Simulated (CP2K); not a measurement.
**C2H5NSeSi (SMILES C[SiH2][Se]C#N) at GFN1-xTB**

Aim: the vertical singlet–triplet gap of C2H5NSeSi at GFN1-xTB, from 2 runs. 

Program for the calculation: CP2K 2026.2.

4 further runs of the same task are left out: 2 that didn't finish, 2 set aside as unsound or not needed.

**1. The molecule**

The species is C2H5NSeSi (10 atoms), meant as a singlet with charge 0. SMILES: `C[SiH2][Se]C#N`. Geometry: a rough force-field guess. This is one conformer, not always the lowest.

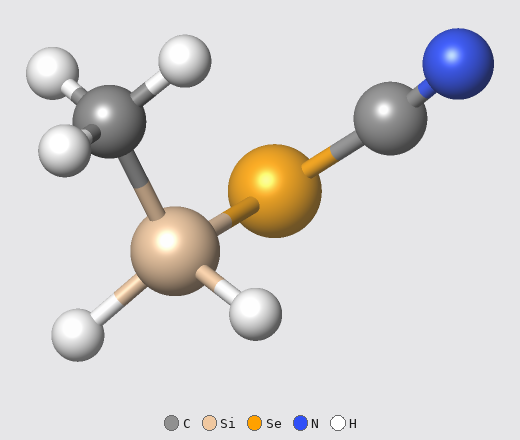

The structure, seen from a chosen angle (carbon grey, silicon light orange, selenium orange, nitrogen blue, hydrogen white).

**2. A single-point energy at GFN1-xTB**

run.inp

```
&GLOBAL
    PROJECT run
    RUN_TYPE ENERGY
    PRINT_LEVEL MEDIUM
&END GLOBAL
&FORCE_EVAL
    METHOD Quickstep
    &DFT
        # Quickstep
        &QS
            METHOD XTB
            EPS_DEFAULT 1.0E-10
            &XTB
                GFN_TYPE 1
                CHECK_ATOMIC_CHARGES F
            &END XTB
        &END QS
        # no periodic images
        &POISSON
            PERIODIC NONE
            POISSON_SOLVER ANALYTIC
        &END POISSON
        &SCF
            SCF_GUESS ATOMIC
            EPS_SCF 1.0E-06
            MAX_SCF 40
            &OT
                MINIMIZER DIIS
                PRECONDITIONER FULL_SINGLE_INVERSE
            &END OT
            &OUTER_SCF
                EPS_SCF 1.0E-06
                MAX_SCF 8
            &END OUTER_SCF
        &END SCF
        # extra output
        &PRINT
            &MOMENTS
                PERIODIC F
                REFERENCE COM
                MAX_MOMENT 1
            &END MOMENTS
            &MO_CUBES
                NLUMO 3
                NHOMO -1
                WRITE_CUBE F
            &END MO_CUBES
            &HIRSHFELD OFF
            &END HIRSHFELD
        &END PRINT
    &END DFT
    &SUBSYS
        &CELL
            ABC 13.3 13.1 14.7
            PERIODIC NONE
        &END CELL
        &COORD
            SCALED T
            C    0.41523684   0.46028244   0.57335714
            Si   0.54463534   0.50733588   0.57982653
            Se   0.62486090   0.46773282   0.44754762
            C    0.55150752   0.56061832   0.38188095
            N    0.49629699   0.61560305   0.34035714
            H    0.40983083   0.38125191   0.56093537
            H    0.37553759   0.50322137   0.51556122
            H    0.37513910   0.48328244   0.63660204
            H    0.59474060   0.45762595   0.65964286
            H    0.54759774   0.61874809   0.59562245
        &END COORD
    &END SUBSYS
&END FORCE_EVAL
```

Run with:

```
$ OMP_NUM_THREADS=1 cp2k.psmp -i run.inp > run.out 2>&1
```

Log, cut to the lines that bear on the results:

```text
CP2K| version string:                                       CP2K version 2026.2
[...]
 GLOBAL| Method name                                                        CP2K
[...]
 GLOBAL| Run type                                                         ENERGY
[...]
                             - Atoms:                                         10
[...]
                             - Spherical basis functions:                     40
[...]
 Number of electrons:                                                         28
[...]
     1 OT DIIS     0.80E-01    0.0     0.13842147       -15.1010369007 -1.51E+01
[...]
    17 OT DIIS     0.80E-01    0.0     0.00000084       -15.3030681437 -3.69E-11
  *** SCF run converged in    17 steps ***
[...]
 TB_DIPOLE| Moment [Debye]          0.75110247      -1.91170903       1.93689598
 TB_DIPOLE| Derivative [a.u.]       0.00000000       0.00000000       0.00000000
[...]
 ENERGY| Total FORCE_EVAL ( QS ) energy [hartree]            -15.303068143696221
[...]
```

Run time: 1.4 s. Hardware: 1 thread of Intel Xeon Platinum 8375C at 2.90GHz (Ice Lake), shared host; peak memory 0.19 GiB.

**3. The triplet, same level**

run.inp: that of step 2 with these lines changed.

```diff
@@ -1,3 +1,3 @@
 &GLOBAL
-    PROJECT run
+    PROJECT_NAME run
     RUN_TYPE ENERGY
@@ -5,6 +5,8 @@
 &END GLOBAL
+
 &FORCE_EVAL
-    METHOD Quickstep
+    METHOD QS
     &DFT
-        # Quickstep
+        MULTIPLICITY 3
+        SPIN_POLARIZED T
         &QS
@@ -17,3 +19,2 @@
         &END QS
-        # no periodic images
         &POISSON
@@ -27,3 +28,3 @@
             &OT
-                MINIMIZER DIIS
+                MINIMIZER CG
                 PRECONDITIONER FULL_SINGLE_INVERSE
@@ -32,6 +33,5 @@
                 EPS_SCF 1.0E-06
-                MAX_SCF 8
+                MAX_SCF 10
             &END OUTER_SCF
         &END SCF
-        # extra output
         &PRINT
```

Run with:

```
$ OMP_NUM_THREADS=1 cp2k.psmp run.inp > run.out
```

Log, cut to the lines that bear on the results:

```text
CP2K| version string:                                       CP2K version 2026.2
[...]
 GLOBAL| Method name                                                        CP2K
[...]
 GLOBAL| Run type                                                         ENERGY
[...]
                             - Atoms:                                         10
[...]
                             - Spherical basis functions:                     40
[...]
 Number of electrons:                                                         15
[...]
     1 OT CG       0.80E-01    0.0     0.07071829       -14.7401607371 -1.47E+01
[...]
     9 OT CG       0.16E+00    0.0     0.00000078       -15.1303576966 -9.09E-11
  *** SCF run converged in     9 steps ***
[...]
 TB_DIPOLE| Moment [Debye]          0.92567021      -2.47265020       2.25886266
 TB_DIPOLE| Derivative [a.u.]       0.00000000       0.00000000       0.00000000
[...]
 ENERGY| Total FORCE_EVAL ( QS ) energy [hartree]            -15.130357696647843
[...]
```

Wall time 2.2 s (1 thread of Intel Xeon Platinum 8375C at 2.90GHz (Ice Lake), shared host); peak memory 0.19 GiB.

**4. Summary of results**

At GFN1-xTB:

| quantity | value |
| --- | --- |
| singlet: total energy | -15.30307 Eh |
| singlet: dipole moment (from atomic charges alone) | 2.82 D |
| singlet: HOMO energy | -11.41 eV |
| singlet: dispersion energy | -11.14 kJ/mol |
| triplet: total energy | -15.13036 Eh |
| triplet: dipole moment (from atomic charges alone) | 3.47 D |
| triplet: HOMO energy (highest over α and β) | -6.77 eV |
| triplet: dispersion energy | -11.14 kJ/mol |
| vertical energy of the triplet above the singlet | 4.700 eV |

What this shows: The method runs without spin polarisation, so open shells lack the exchange term that lowers high spin: such gaps come out too high and can have the wrong sign. At this shape the triplet lies 4.70 eV (108 kcal/mol) above the singlet. The dipole (singlet) comes from point charges on the atoms alone, without atomic dipoles, so it is partial. The dipole (triplet) comes from point charges on the atoms alone, without atomic dipoles, so it is partial.
